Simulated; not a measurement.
Run report: TaN₂H₄Cl₂F, molecular dynamics (part 1 of 2)

- system: TaN₂H₄Cl₂F
- method: RKS PBE/def2-SVP

One setting was made poor on purpose. It belongs to a series of runs on one base structure; here: dynamics from the start. Figures and captions count atoms from 1; the log counts them from 0 in places.

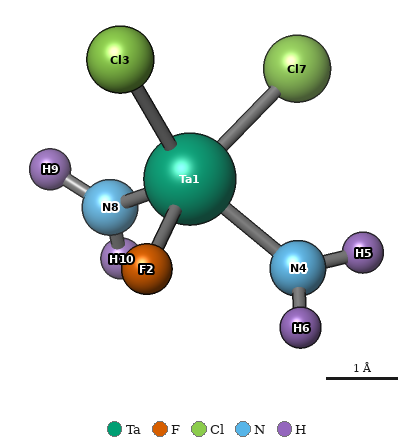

Figure 1. The structure as given in the input (ball-and-stick view, seen at a tilt; atoms are numbered from 1 in the order of the input). Sticks mark near contacts. Bond lengths as drawn: Cl–Ta 2.36 to 2.37 Å, F–Ta 1.91 Å, H–N 1.02 to 1.03 Å and N–Ta 1.95 to 1.99 Å.

Input file
```yaml
crystal:
  periodic: [false, false, false]
  atoms:
    - { symbol: Ta, position_ang: [-0.134166, -0.145484, -0.053687] }
    - { symbol: F, position_ang: [1.699673, -0.6701, -0.178364] }
    - { symbol: Cl, position_ang: [0.323589, 0.693527, 2.104357] }
    - { symbol: "N", position_ang: [0.133038, 0.194523, -1.995095] }
    - { symbol: H, position_ang: [-0.475785, 0.779455, -2.577253] }
    - { symbol: H, position_ang: [1.043083, 0.037056, -2.445266] }
    - { symbol: Cl, position_ang: [-1.971335, 1.33892, -0.272062] }
    - { symbol: "N", position_ang: [-1.043603, -1.870277, 0.075328] }
    - { symbol: H, position_ang: [-1.336134, -2.269426, 0.975808] }
    - { symbol: H, position_ang: [-1.31336, -2.478892, -0.703766] }
basis:
  gaussian: { orbitals: def2-SVP }
hamiltonian:
  xc: pbe
md:
  timestep: 2.0
  n_steps: 40
  ensemble: nvt_langevin
  temperature: 1500.0
  initial_velocities: maxwell_boltzmann
  seed: 540660
  friction: 0.01
```

Hardware: 4 threads of AMD EPYC (Zen 5), 32 GiB of memory available, shared host.

Run as:
```bash
dft run input.yaml --threads 4 --pin off --max-ram 5120MiB --backend cpu --events-out ev --progress --plain --runs-dir out
```

Output
```
Engine: dft, x86_64-unknown-linux-gnu
Functional definition: PBE
  parameter kappa = 0.804
  parameter beta = 0.06672455060314922
  exchange = pbe_x(kappa = kappa, mu = beta*pi^2/3)
  correlation = pbe_c(beta = beta)
1418 factors; their error is unknown
mean field evaluation 1: about -32320.8247 eV, gradient 9.5e1 eV
mean field evaluation 2: about -32134.8709 eV, gradient 2.8e2 eV
mean field evaluation 4: about -32335.7240 eV, gradient 3.8e1 eV
mean field evaluation 8: about -32338.9277 eV, gradient 3.6e-1 eV
mean field evaluation 16: about -32338.8445 eV, gradient 1.8e-3 eV
mean field -32338.84450064 eV, -1188.4306153426 hartree, gradient 2.8e-5 eV, S^2 0.000000; 0 other end points of the search recorded, 0 dependent functions left out
the calculation of the forces begins
reference -32338.84456678 eV, -1188.4306177729 hartree; 37, 37 occupied and 93, 93 virtual orbitals, 1418 factors
md step     0: t =     0.00 fs  T =  1350.0 K  F+E_penalty+E_count = -32338.84450064 eV  E_kin = 1.745010 eV  (32 SCF iters)
these checks for a lower state are left out or cut short: starts, cluster_reference, orbital_swaps, neighbouring_geometries, increment
1418 factors; their error is unknown
mean field -32338.46728859 eV, -1188.4167530555 hartree, gradient 1.7e-5 eV, S^2 0.000000; 0 other end points of the search recorded, 0 dependent functions left out
[... from here on the field's lines of each further geometry are left out, up to the last ...]
md step     1: t =     2.00 fs  T =  1232.4 K  F+E_penalty+E_count = -32338.46728859 eV  E_kin = 1.593054 eV  (39 SCF iters)
md step     2: t =     4.00 fs  T =  1317.3 K  F+E_penalty+E_count = -32338.57833044 eV  E_kin = 1.702780 eV  (38 SCF iters)
md step     3: t =     6.00 fs  T =  1064.1 K  F+E_penalty+E_count = -32338.30848802 eV  E_kin = 1.375479 eV  (40 SCF iters)
md step     4: t =     8.00 fs  T =  1048.2 K  F+E_penalty+E_count = -32338.46199818 eV  E_kin = 1.354960 eV  (40 SCF iters)
md step     5: t =    10.00 fs  T =   814.9 K  F+E_penalty+E_count = -32338.15525122 eV  E_kin = 1.053276 eV  (39 SCF iters)
md step     6: t =    12.00 fs  T =   744.1 K  F+E_penalty+E_count = -32338.21880132 eV  E_kin = 0.961810 eV  (33 SCF iters)
md step     7: t =    14.00 fs  T =   529.5 K  F+E_penalty+E_count = -32337.98230403 eV  E_kin = 0.684459 eV  (32 SCF iters)
md step     8: t =    16.00 fs  T =   588.4 K  F+E_penalty+E_count = -32337.89827913 eV  E_kin = 0.760618 eV  (33 SCF iters)
md step     9: t =    18.00 fs  T =   632.5 K  F+E_penalty+E_count = -32338.03827251 eV  E_kin = 0.817581 eV  (32 SCF iters)
md step    10: t =    20.00 fs  T =   595.0 K  F+E_penalty+E_count = -32337.88148913 eV  E_kin = 0.769136 eV  (32 SCF iters)
md step    11: t =    22.00 fs  T =   745.2 K  F+E_penalty+E_count = -32338.05134256 eV  E_kin = 0.963291 eV  (33 SCF iters)
md step    12: t =    24.00 fs  T =   568.9 K  F+E_penalty+E_count = -32337.91585691 eV  E_kin = 0.735415 eV  (40 SCF iters)
md step    13: t =    26.00 fs  T =   716.1 K  F+E_penalty+E_count = -32338.10962584 eV  E_kin = 0.925591 eV  (32 SCF iters)
md step    14: t =    28.00 fs  T =   845.5 K  F+E_penalty+E_count = -32337.98166106 eV  E_kin = 1.092887 eV  (40 SCF iters)
md step    15: t =    30.00 fs  T =   856.2 K  F+E_penalty+E_count = -32338.11070114 eV  E_kin = 1.106738 eV  (40 SCF iters)
md step    16: t =    32.00 fs  T =   915.6 K  F+E_penalty+E_count = -32338.19763811 eV  E_kin = 1.183466 eV  (40 SCF iters)
md step    17: t =    34.00 fs  T =   793.9 K  F+E_penalty+E_count = -32337.88902973 eV  E_kin = 1.026151 eV  (34 SCF iters)
md step    18: t =    36.00 fs  T =   950.4 K  F+E_penalty+E_count = -32338.11993003 eV  E_kin = 1.228524 eV  (38 SCF iters)
md step    19: t =    38.00 fs  T =   558.5 K  F+E_penalty+E_count = -32337.91855437 eV  E_kin = 0.721912 eV  (32 SCF iters)
md step    20: t =    40.00 fs  T =   709.0 K  F+E_penalty+E_count = -32338.05979157 eV  E_kin = 0.916506 eV  (33 SCF iters)
md step    21: t =    42.00 fs  T =   627.1 K  F+E_penalty+E_count = -32337.84673864 eV  E_kin = 0.810532 eV  (40 SCF iters)
md step    22: t =    44.00 fs  T =   813.3 K  F+E_penalty+E_count = -32338.14905954 eV  E_kin = 1.051288 eV  (38 SCF iters)
md step    23: t =    46.00 fs  T =   687.9 K  F+E_penalty+E_count = -32338.06585345 eV  E_kin = 0.889182 eV  (40 SCF iters)
md step    24: t =    48.00 fs  T =   684.9 K  F+E_penalty+E_count = -32338.09035145 eV  E_kin = 0.885345 eV  (38 SCF iters)
md step    25: t =    50.00 fs  T =   652.1 K  F+E_penalty+E_count = -32338.24085348 eV  E_kin = 0.842920 eV  (40 SCF iters)
md step    26: t =    52.00 fs  T =   522.7 K  F+E_penalty+E_count = -32338.06015969 eV  E_kin = 0.675605 eV  (32 SCF iters)
md step    27: t =    54.00 fs  T =   658.4 K  F+E_penalty+E_count = -32338.28362580 eV  E_kin = 0.851014 eV  (40 SCF iters)
md step    28: t =    56.00 fs  T =   599.5 K  F+E_penalty+E_count = -32338.01581668 eV  E_kin = 0.774931 eV  (38 SCF iters)
md step    29: t =    58.00 fs  T =   630.8 K  F+E_penalty+E_count = -32338.25516591 eV  E_kin = 0.815358 eV  (33 SCF iters)
md step    30: t =    60.00 fs  T =   550.8 K  F+E_penalty+E_count = -32338.04451849 eV  E_kin = 0.712015 eV  (33 SCF iters)
md step    31: t =    62.00 fs  T =   577.1 K  F+E_penalty+E_count = -32338.12351864 eV  E_kin = 0.745964 eV  (33 SCF iters)
md step    32: t =    64.00 fs  T =   601.2 K  F+E_penalty+E_count = -32338.20124217 eV  E_kin = 0.777090 eV  (33 SCF iters)
md step    33: t =    66.00 fs  T =   656.8 K  F+E_penalty+E_count = -32338.19054581 eV  E_kin = 0.848971 eV  (32 SCF iters)
md step    34: t =    68.00 fs  T =   680.4 K  F+E_penalty+E_count = -32338.28382069 eV  E_kin = 0.879502 eV  (33 SCF iters)
md step    35: t =    70.00 fs  T =   608.1 K  F+E_penalty+E_count = -32338.09715942 eV  E_kin = 0.786043 eV  (39 SCF iters)
md step    36: t =    72.00 fs  T =   576.0 K  F+E_penalty+E_count = -32338.24442241 eV  E_kin = 0.744560 eV  (34 SCF iters)
md step    37: t =    74.00 fs  T =   614.3 K  F+E_penalty+E_count = -32338.17609376 eV  E_kin = 0.794006 eV  (39 SCF iters)
md step    38: t =    76.00 fs  T =   847.5 K  F+E_penalty+E_count = -32338.27393973 eV  E_kin = 1.095525 eV  (40 SCF iters)
md step    39: t =    78.00 fs  T =   782.6 K  F+E_penalty+E_count = -32338.12603034 eV  E_kin = 1.011585 eV  (40 SCF iters)
the calculation of the forces begins
reference -32338.04979207 eV, -1188.4014103412 hartree; 37, 37 occupied and 93, 93 virtual orbitals, 1418 factors
1418 factors; their error is unknown
mean field evaluation 384: about -32338.1221 eV, gradient 1.7e0 eV
mean field -32338.04972592 eV, -1188.4014079103 hartree, gradient 1.7e-5 eV, S^2 0.000000; 1 other end points of the search recorded, 0 dependent functions left out
the calculation of the forces begins
reference -32338.04979207 eV, -1188.4014103412 hartree; 37, 37 occupied and 93, 93 virtual orbitals, 1418 factors
md step    40: t =    80.00 fs  T =   704.1 K  F+E_penalty+E_count = -32338.04972592 eV  E_kin = 0.910056 eV  (33 SCF iters)
```

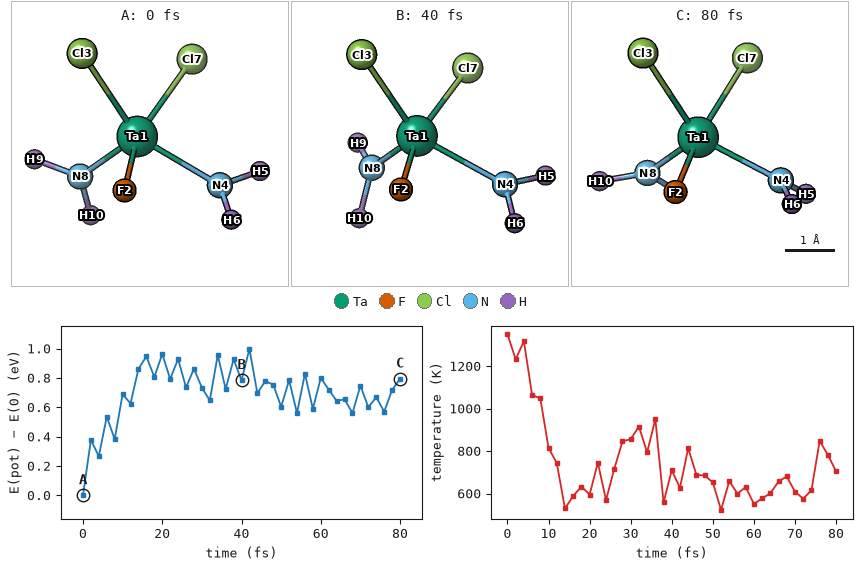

Figure 2. Frames of the molecular dynamics (ball-and-stick, seen at a tilt) above the curves, on which the letters mark them. The trajectory kept here has 41 frames over 80 fs. The temperature starts at 1350 K, ranges from 523 to 1350 K and averages 656 K over the second half. The potential energy ends 0.795 eV above its first value. After an unweighted best fit of the last frame on the first, the root-mean-square displacement is 0.79 Å, and H9 has moved furthest (1.83 Å).

```
Total energy: -32338.04979207 eV, -1188.4014103412 hartree
Atom 0 at    -0.116420    -0.126053     0.042567 Å, force    -1.092441     2.459661     1.866400 eV/Å
Atom 1 at     1.365819    -1.267989     0.124692 Å, force     0.793693    -0.619433     0.248651 eV/Å
Atom 2 at     0.528511     0.581677     2.273716 Å, force    -0.201507    -0.107424    -0.857814 eV/Å
Atom 3 at     0.496533     0.221834    -1.758864 Å, force     1.395249    -0.215293     1.111356 eV/Å
Atom 4 at    -0.098802     0.300015    -2.531863 Å, force    -1.163313     0.617810    -1.926347 eV/Å
Atom 5 at     1.469705    -0.002135    -1.981302 Å, force     0.037635     0.002265    -0.345113 eV/Å
Atom 6 at    -1.854073     1.747637    -0.239569 Å, force     1.180886    -1.036551     0.072238 eV/Å
Atom 7 at    -1.533457    -1.394188     0.030185 Å, force    -1.327523    -0.038711    -2.540095 eV/Å
Atom 8 at    -2.102148    -1.342676    -0.897050 Å, force     0.734031    -0.431689     2.003530 eV/Å
Atom 9 at    -1.793615    -2.137564     0.658303 Å, force    -0.356710    -0.630635     0.367194 eV/Å
Dipole moment:    -0.099694    -0.786769    -0.739908 e Å
```

Trajectory as extended XYZ (Å, eV, eV/Å), 20 of the 41 frames kept, from step=0 to step=40
```
10
Properties=species:S:1:pos:R:3:forces:R:3 step=0 time_fs=0.0 energy=-32338.84450 temperature=1350.0
Ta   -0.1342   -0.1455   -0.0537    0.0110  -0.0076  -0.0081
F     1.6997   -0.6701   -0.1784   -0.0077   0.0029  -0.0033
Cl    0.3236    0.6935    2.1044    0.0002   0.0045   0.0110
N     0.1330    0.1945   -1.9951    0.0003   0.0010  -0.0045
H    -0.4758    0.7795   -2.5773    0.0079  -0.0050   0.0036
H     1.0431    0.0371   -2.4453   -0.0069   0.0020   0.0025
Cl   -1.9713    1.3389   -0.2721   -0.0028  -0.0001   0.0013
N    -1.0436   -1.8703    0.0753    0.0016   0.0072  -0.0087
H    -1.3361   -2.2694    0.9758   -0.0018  -0.0021  -0.0001
H    -1.3134   -2.4789   -0.7038   -0.0018  -0.0028   0.0062
10
Properties=species:S:1:pos:R:3:forces:R:3 step=2 time_fs=4.0 energy=-32338.57833 temperature=1317.3
Ta   -0.1322   -0.1396   -0.0456   -0.5498  -1.1588   0.3289
F     1.6902   -0.6820   -0.1632    0.1355  -0.1162  -0.0741
Cl    0.3340    0.6750    2.0980    0.0043   0.1743   0.3293
N     0.1322    0.2095   -1.9605    0.7187  -0.1774  -1.7760
H    -0.5250    0.7001   -2.6013    0.4109  -0.1862   0.4706
H     1.0192   -0.0478   -2.4812   -0.9534   0.3569   0.7053
Cl   -1.9448    1.3266   -0.3044   -0.3034   0.3179   0.0819
N    -1.1415   -1.8718    0.0669    0.4198   0.8122  -1.1579
H    -1.6297   -2.0626    0.9706    0.0314  -0.3980  -1.0145
H    -1.4328   -2.3208   -0.8665    0.0859   0.3753   2.1065
10
Properties=species:S:1:pos:R:3:forces:R:3 step=4 time_fs=8.0 energy=-32338.46200 temperature=1048.2
Ta   -0.1253   -0.1343   -0.0396   -0.9279  -1.9420   0.9058
F     1.6908   -0.7054   -0.1437    0.0445  -0.1425  -0.1809
Cl    0.3448    0.6604    2.1042    0.0044   0.2869   0.3970
N     0.1283    0.2341   -1.9337   -1.3201   0.2794  -0.0346
H    -0.5625    0.6193   -2.5715   -0.2796   0.3927  -0.0604
H     0.8917   -0.0994   -2.4495    2.0624  -0.6866  -1.0458
Cl   -1.9185    1.3117   -0.3261   -0.5890   0.6432   0.1762
N    -1.2330   -1.8542    0.0616    0.5302   1.2364  -0.6310
H    -1.9184   -1.9636    0.8420    0.3981  -0.1422  -0.6828
H    -1.5671   -2.2084   -0.8714    0.0770   0.0747   1.1565
10
Properties=species:S:1:pos:R:3:forces:R:3 step=6 time_fs=12.0 energy=-32338.21880 temperature=744.1
Ta   -0.1198   -0.1276   -0.0343   -1.0253  -2.6098   1.5237
F     1.6932   -0.7340   -0.1263   -0.1556  -0.1265  -0.2322
Cl    0.3524    0.6547    2.1153   -0.0049   0.3585   0.3704
N     0.1185    0.2642   -1.9042    2.3407  -1.4880  -2.6606
H    -0.6168    0.6115   -2.5078   -0.2130   0.4220  -0.3600
H     0.9157   -0.2015   -2.4930   -1.4688   1.1581   1.2602
Cl   -1.8976    1.3014   -0.3416   -0.8681   0.9615   0.2550
N    -1.3085   -1.8273    0.0598    0.5882   1.0638  -1.0653
H    -2.1431   -1.8827    0.6537    0.1917   0.1667   0.6020
H    -1.6829   -2.1835   -0.8476    0.6151   0.0936   0.3069
10
Properties=species:S:1:pos:R:3:forces:R:3 step=8 time_fs=16.0 energy=-32337.89828 temperature=588.4
Ta   -0.1175   -0.1223   -0.0276   -1.2644  -2.8026   1.6406
F     1.6781   -0.7629   -0.1111   -0.0133  -0.2121  -0.3263
Cl    0.3561    0.6390    2.1314   -0.0147   0.3994   0.3500
N     0.1338    0.2763   -1.8961   -2.6048   1.7168   0.4612
H    -0.6298    0.6650   -2.4647    0.5011   0.0212  -0.0847
H     0.8070   -0.2064   -2.3651    3.0128  -1.6762  -2.2697
Cl   -1.8781    1.2909   -0.3494   -1.1766   1.3273   0.2934
N    -1.3595   -1.7927    0.0485   -0.9318   0.2737  -2.0029
H    -2.2825   -1.7746    0.5595    1.1230   0.2359   0.2111
H    -1.7490   -2.1798   -0.9065    1.3688   0.7167   1.7273
```

The PBE/def2-SVP dynamics run behind this (10 atoms in its input) took 29 s of wall time on 4 threads of AMD EPYC 9R45 (Zen 5). The machine was shared, and the program was a development build.
